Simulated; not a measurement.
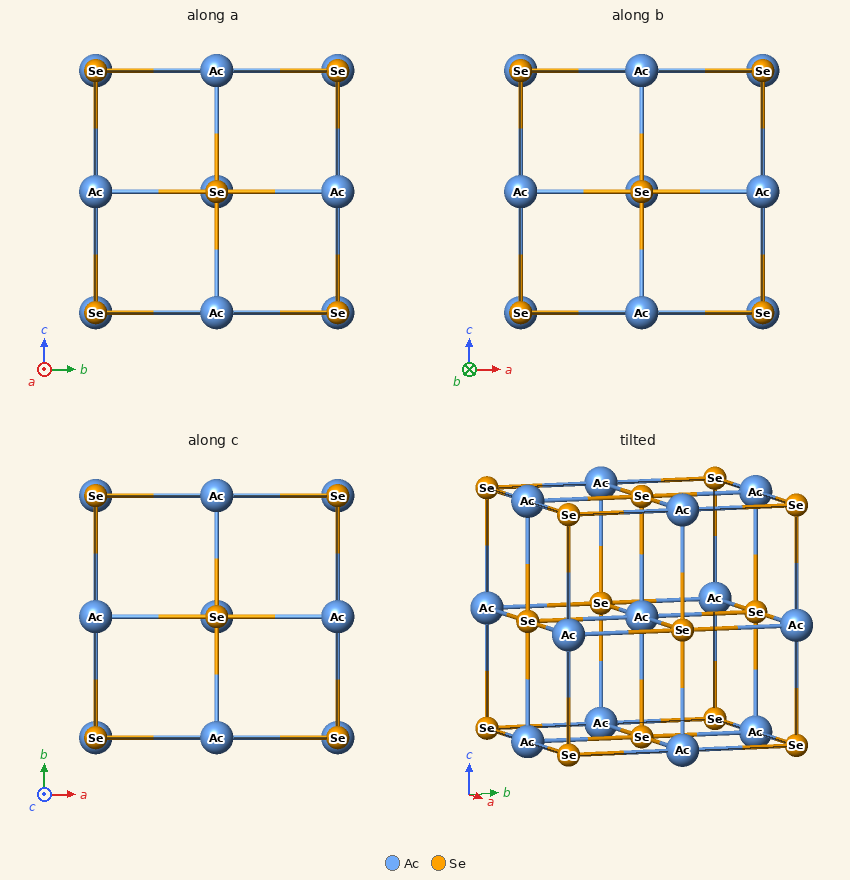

This ball-and-stick model is shown along the a axis, along the b axis, along the c axis and slightly off an axis. The outline marks the conventional unit cell.

Lattice parameters: a = 6.2315 Å, b = 6.2315 Å, c = 6.2315 Å, α = 90.000°, β = 90.000°, γ = 90.000°.

Q: Record the structure as a CIF with its space group and independent sites.

A:
```cif
data_structure
_symmetry_space_group_name_H-M 'F m -3 m'
_symmetry_Int_Tables_number 225
_cell_length_a 6.2315
_cell_length_b 6.2315
_cell_length_c 6.2315
_cell_angle_alpha 90.000
_cell_angle_beta 90.000
_cell_angle_gamma 90.000
_cell_volume 241.98
loop_
_atom_site_label
_atom_site_type_symbol
_atom_site_symmetry_multiplicity
_atom_site_Wyckoff_symbol
_atom_site_fract_x
_atom_site_fract_y
_atom_site_fract_z
_atom_site_occupancy
Ac1 Ac 4 b 0.5000 0.0000 0.0000 1
Se1 Se 4 a 0.0000 0.0000 0.0000 1
```

Provenance: a structure type filled with these elements by a generator (whether the compound takes this form wasn't checked). Earlier steps of the study may have refined or changed the cell and positions. The program was used for an electronic-structure calculation on it.

Time and hardware: the PBEsol elastic-constant run behind this (2 atoms in its input) needed 14 s of wall time on 4 threads of Arm Neoverse V1. Command: `dft run input.yaml --threads 4 --pin off --max-ram 4096MiB --backend cpu --events-out ev --progress --plain --runs-dir out`. The host was shared with other jobs. The program was a development build.
